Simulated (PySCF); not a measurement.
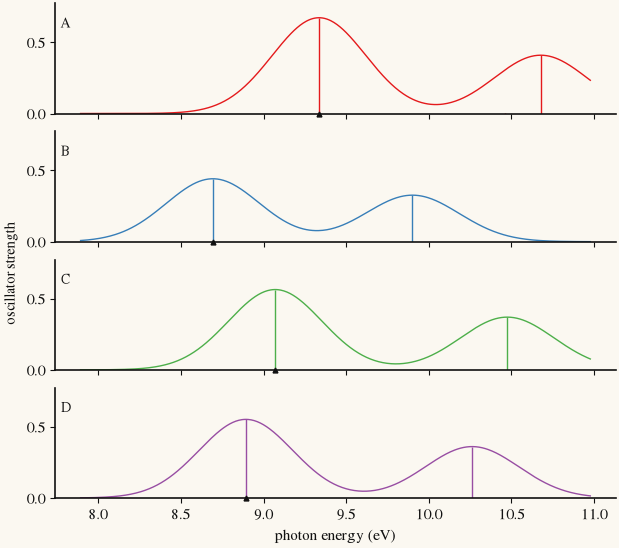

Vertical TDDFT spectra of GeH₄ (germane), SMILES [GeH4], singlet at one geometry and several levels (PySCF 2.14.0, at a PBE0-D3(BJ)/def2-SVP geometry (no frequency check)); sticks with Gaussians of 1/e half-width 0.40 eV, the triangle marks S1, which has the same leading orbital pair at all these levels. Only the lowest states were computed, so the high end is incomplete. States within 0.01 eV of each other are merged, with their strengths summed. The highest state may be half of a pair whose partner wasn't computed.

### The levels are BHandHLYP/def2-SVPD, LC-wPBE/def2-SVPD, PBE0/def2-TZVPD and ωB97X-D/def2-SVPD. Which panel is which?

A: LC-wPBE/def2-SVPD (S1 at 9.34 eV); B: PBE0/def2-TZVPD (S1 at 8.69 eV); C: BHandHLYP/def2-SVPD (S1 at 9.07 eV); D: ωB97X-D/def2-SVPD (S1 at 8.89 eV).

Limits of at least one run: core orbitals are frozen in the response; states above the negative HOMO energy depend on the basis.

Wall time of the runs with 5 atoms in the input: TDDFT PBE0/def2-TZVPD, 2.5 s; TDDFT wB97X-D/def2-SVPD, 3.8 s; TDDFT BHandHLYP/def2-SVPD, 5 s; TDDFT LC-wPBE/def2-SVPD, 5 s. They ran on one thread of Arm Neoverse V2. Each time covers all that its run computed. The hosts were shared, so the times are rough.
